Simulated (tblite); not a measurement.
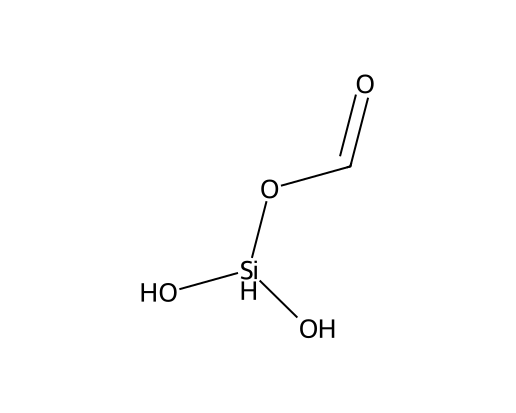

Simulated data, not a measurement (program: tblite).

2D structure.

Write the SMILES.

Answer. O=CO[SiH](O)O

What is the molecular formula?

Answer. CH4O4Si.

An optimisation with GFN2-xTB gave a structure of which point group?

Answer. C1. Other conformers may differ.
